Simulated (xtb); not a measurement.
**AlSiN$_{2}$H$_{7}$O: energy and gradient calculation**

AlSiN$_{2}$H$_{7}$O, multiplicity 3, computed with GFN0-xTB (xtb 6.7.1).

The geometry is that of the parent species in another charge or spin state. The geometry comes from this level: PBE0-D4/def2-TZVP.

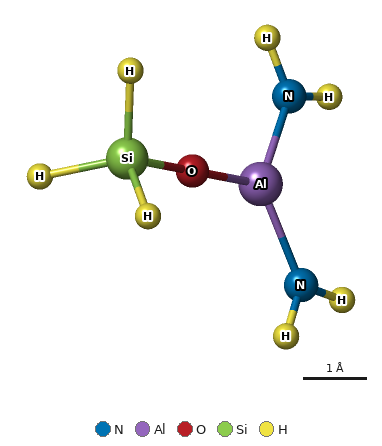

Fig. 1: The structure (ball-and-stick view, seen at a tilt). Sticks mark near contacts.

Input file (coord):
```
$coord
     -2.954397823240      0.021353905208      3.182298793870  n
     -0.581657701160     -1.036892724582      1.100387522370  al
      0.610003593029     -4.143791446079      1.209424719760  n
      0.584114345122      0.985492173992     -1.064860671227  o
      1.706989608374      2.930020356232     -3.132976942017  si
     -3.779074304027     -1.017995463336      4.542712630988  h
     -3.671170942310      1.782011735522      3.168692765772  h
      0.054613085002     -5.501748639235      2.417337658621  h
      1.966071060061     -4.802361000511      0.051211577977  h
      1.768027762200      5.547480011451     -2.101564423196  h
      4.327661798005      2.204365524376     -3.856553075136  h
      0.114328430540      2.928130630108     -5.452237814770  h
$end
```

Machine: 1 thread of Arm Neoverse V1, 24 GiB of memory available, shared host.

Launch command:
```bash
xtb coord --json --uhf 2 --grad --gfn 0 | tee xtb.out
```

The program's output:
```
* xtb version 6.7.1
   ID    Z sym.   atoms
    1    7 n      1, 3
    2   13 al     2
    3    8 o      4
    4   14 si     5
    5    1 h      6-12

           -------------------------------------------------
          |                Calculation Setup                |
           -------------------------------------------------

          program call               : xtb coord --json --uhf 2 --grad --gfn 0
          coordinate file            : coord
          omp threads                :                     1

           -------------------------------------------------
          |                 G F N 0 - x T B                 |
           -------------------------------------------------

      * Hamiltonian:
        H0-scaling (s, p, d)           2.000000    2.486800    2.270000
        zeta-weighting                 1.000000
      * Dispersion:
        s8                             2.850000
        a1                             0.800000
        a2                             4.600000
        s9                             0.000000
      * Repulsion:
        kExp                           1.500000
        rExp                           1.000000
      * Coulomb:
        alpha                          0.000000
        third order                    atomic
        anisotropic                    false
      * Polar bond correction:
        rad-shift                      0.053700
        strength                      -0.012900
        en-exp                         3.484700
        en-scale                       0.509700

          ...................................................
          :                      SETUP                      :
          :.................................................:
          :  # basis functions                  46          :
          :  # atomic orbitals                  44          :
          :  # shells                           26          :
          :  # electrons                        30          :
          :  electronic temp.          300.0000000     K    :
          :  accuracy                    1.0000000          :
          :  -> integral cutoff          0.2500000E+02      :
          :  -> integral neglect         0.1000000E-07      :
          ...................................................
  Checking positiv definite overlap ...  done.

         #    Occupation            Energy/Eh            Energy/eV
      -------------------------------------------------------------
         1        2.0000           -0.6996829             -19.0393
       ...           ...                  ...                  ...
        10        2.0000           -0.4771416             -12.9837
        11        2.0000           -0.4730573             -12.8725
        12        2.0000           -0.4597244             -12.5097
        13        1.9882           -0.4456584             -12.1270
        14        1.6318           -0.4419687             -12.0266
        15        1.3801           -0.4409910             -12.0000
        16        1.0000           -0.2599095              -7.0725 (HOMO)
        17                         -0.2197816              -5.9806 (LUMO)
        18                         -0.2196020              -5.9757
        19                         -0.1999815              -5.4418
        20                         -0.1872402              -5.0951
        21                         -0.1804951              -4.9115
       ...                                ...                  ...
        44                          1.3399297              36.4613
      -------------------------------------------------------------
                  HL-Gap            0.0401278 Eh            1.0919 eV
             Fermi-level            0.0000000 Eh            0.0000 eV

 EHT (total)                   0 d,  0 h,  0 min,  0.003 sec
 EHT setup                      ...        0 min,  0.000 sec (  1.641%)
 Coordination number            ...        0 min,  0.000 sec (  0.768%)
 EEQ model density              ...        0 min,  0.000 sec (  1.199%)
 D4 Dispersion                  ...        0 min,  0.000 sec (  3.665%)
 Integral evaluation            ...        0 min,  0.001 sec ( 26.736%)
 Cholesky factorization         ...        0 min,  0.000 sec (  2.440%)
 Zeroth order Hamiltonian       ...        0 min,  0.000 sec ( 14.859%)
 Gradient calculation           ...        0 min,  0.001 sec ( 44.038%)

         :::::::::::::::::::::::::::::::::::::::::::::::::::::
         ::                     SUMMARY                     ::
         :::::::::::::::::::::::::::::::::::::::::::::::::::::
         :: total energy             -15.989549227937 Eh    ::
         :: gradient norm              0.076838893482 Eh/a0 ::
         :: HOMO-LUMO gap              1.091933626052 eV    ::
         ::.................................................::
         :: H0 energy                -15.895713096292 Eh    ::
         :: repulsion energy           0.165691516597 Eh    ::
         :: electrostat energy        -0.256604801930 Eh    ::
         :: -> Gsolv                   0.000000000000 Eh    ::
         ::    -> Gsasa                0.000000000000 Eh    ::
         ::    -> Gshift               0.000000000000 Eh    ::
         :: dispersion energy         -0.002922846312 Eh    ::
         :: short-range corr.         -0.000000000000 Eh    ::
         :: add. restraining           0.000000000000 Eh    ::
         :: total charge               0.000000000000 e     ::
         :::::::::::::::::::::::::::::::::::::::::::::::::::::

           -------------------------------------------------
          |                Property Printout                |
           -------------------------------------------------

    * Orbital Energies and Occupations

         #    Occupation            Energy/Eh            Energy/eV
      -------------------------------------------------------------
         1        2.0000           -0.6996829             -19.0393
       ...           ...                  ...                  ...
         4        2.0000           -0.5970405             -16.2463
         5        2.0000           -0.5670210             -15.4294
         6        2.0000           -0.5629924             -15.3198
         7        2.0000           -0.5221399             -14.2081
         8        2.0000           -0.4965392             -13.5115
         9        2.0000           -0.4781786             -13.0119
        10        2.0000           -0.4771416             -12.9837
        11        2.0000           -0.4730573             -12.8725
        12        2.0000           -0.4597244             -12.5097
        13        1.9882           -0.4456584             -12.1270
        14        1.6318           -0.4419687             -12.0266
        15        1.3801           -0.4409910             -12.0000
        16        1.0000           -0.2599095              -7.0725 (HOMO)
        17                         -0.2197816              -5.9806 (LUMO)
        18                         -0.2196020              -5.9757
        19                         -0.1999815              -5.4418
        20                         -0.1872402              -5.0951
        21                         -0.1804951              -4.9115
        22                         -0.1549690              -4.2169
        23                         -0.1253388              -3.4106
        24                         -0.1098397              -2.9889
        25                         -0.1028871              -2.7997
        26                         -0.1023016              -2.7838
        27                         -0.0773139              -2.1038
       ...                                ...                  ...
        44                          1.3399297              36.4613
      -------------------------------------------------------------
                  HL-Gap            0.0401278 Eh            1.0919 eV
             Fermi-level            0.0000000 Eh            0.0000 eV

     #   Z          covCN         q      C6AA      α(0)
     1   7          2.505    -1.088    55.566    11.157
     2  13          2.372     0.587   139.234    23.640
     3   7          2.505    -1.088    55.559    11.156
     4   8          1.505    -0.500    22.869     6.460
     5  14          3.565     0.602   135.199    21.594
     6   1          0.862     0.423     0.440     1.039
     7   1          0.862     0.418     0.448     1.048
     8   1          0.862     0.423     0.440     1.039
     9   1          0.862     0.418     0.448     1.048
    10   1          0.910    -0.065     4.480     3.311
    11   1          0.910    -0.065     4.484     3.312
    12   1          0.910    -0.064     4.459     3.303

 Mol. C6AA /au·bohr⁶  :       2661.751391
 Mol. C8AA /au·bohr⁸  :     111124.238080
 Mol. α(0) /au        :         88.108169

Wiberg/Mayer (AO) data.
largest (>0.10) Wiberg bond orders for each atom

 ---------------------------------------------------------------------------
     #   Z sym  total        # sym  WBO       # sym  WBO       # sym  WBO
 ---------------------------------------------------------------------------
     1   7      2.811 --     6      0.957     7      0.956     2      0.805
     2  13      2.506 --     3      0.805     1      0.805     4      0.740
     3   7      2.811 --     8      0.957     9      0.956     2      0.805
     4   8      2.085 --     5      1.175     2      0.740
     5  14      3.877 --     4      1.175    11      0.867    10      0.866
                            12      0.863
     6   1      0.974 --     1      0.957
     7   1      0.977 --     1      0.956
     8   1      0.974 --     3      0.957
     9   1      0.976 --     3      0.956
    10   1      0.894 --     5      0.866
    11   1      0.893 --     5      0.867
    12   1      0.901 --     5      0.863
 ---------------------------------------------------------------------------

Topologies differ in total number of bonds
Writing topology from bond orders to xtbtopo.mol

 dipole moment from electron density (au)
     X       Y       Z
   0.4926   0.8673  -0.9310  total (Debye):    3.468

           -------------------------------------------------
          | TOTAL ENERGY              -15.989549227937 Eh   |
          | GRADIENT NORM               0.076838893482 Eh/α |
          | HOMO-LUMO GAP               1.091933626052 eV   |
           -------------------------------------------------

------------------------------------------------------------------------
------------------------------------------------------------------------
 total:
 *  cpu-time:     0 d,  0 h,  0 min,  0.012 sec
 * ratio c/w:     1.000 speedup
 SCF:
 *  cpu-time:     0 d,  0 h,  0 min,  0.003 sec
 * ratio c/w:     1.000 speedup
```

Standard error:
```
normal termination of xtb
```

Key numbers:

- outcome: converged
- electrons treated: 30
- total energy: −15.989549 hartree
- dispersion energy: −0.002923 hartree
- basis functions: 46
- largest force: 2.582 eV/Å
- dipole moment: 3.47 D
- peak memory: 0.07 GiB
